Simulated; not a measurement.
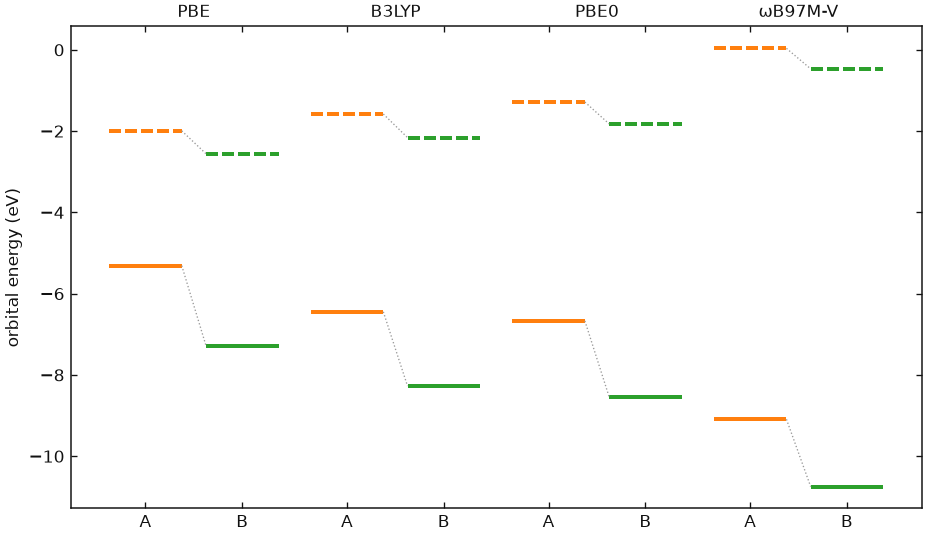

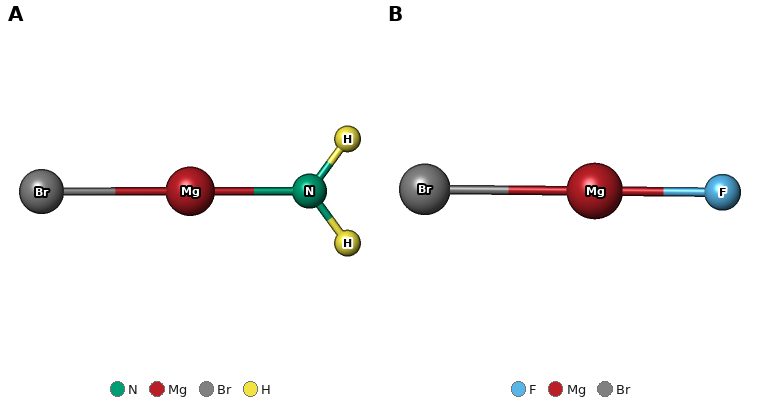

One change: A, MgNH₂Br (SMILES [NH2][Mg][Br]), becomes B, MgBrF (SMILES [F][Mg][Br]). NH₂ on Mg is replaced by F. HOMO (solid) and LUMO (dashed) computed in def2-TZVPP at PBE0-D4/def2-TZVP geometries, both minima by their frequencies, gas phase. Empty levels above zero depend strongly on the basis.

What does the change do to HOMO and LUMO?

PBE: the HOMO falls by 1.97 eV, the LUMO falls by 0.56 eV, and the separation goes from 3.32 to 4.72 eV. B3LYP: the HOMO falls by 1.83 eV, the LUMO falls by 0.58 eV, and the separation goes from 4.87 to 6.11 eV. PBE0: the HOMO falls by 1.86 eV, the LUMO falls by 0.54 eV, and the separation goes from 5.39 to 6.71 eV. ωB97M-V: the HOMO falls by 1.66 eV, the LUMO falls by 0.50 eV, and the separation goes from 9.13 to 10.28 eV.

Do the functionals agree on the effect?

They agree on the direction for both levels; the HOMO shift lies between −1.97 and −1.66 eV and the LUMO shift between −0.58 and −0.50 eV, while the separations themselves differ by up to 5.8 eV between functionals.
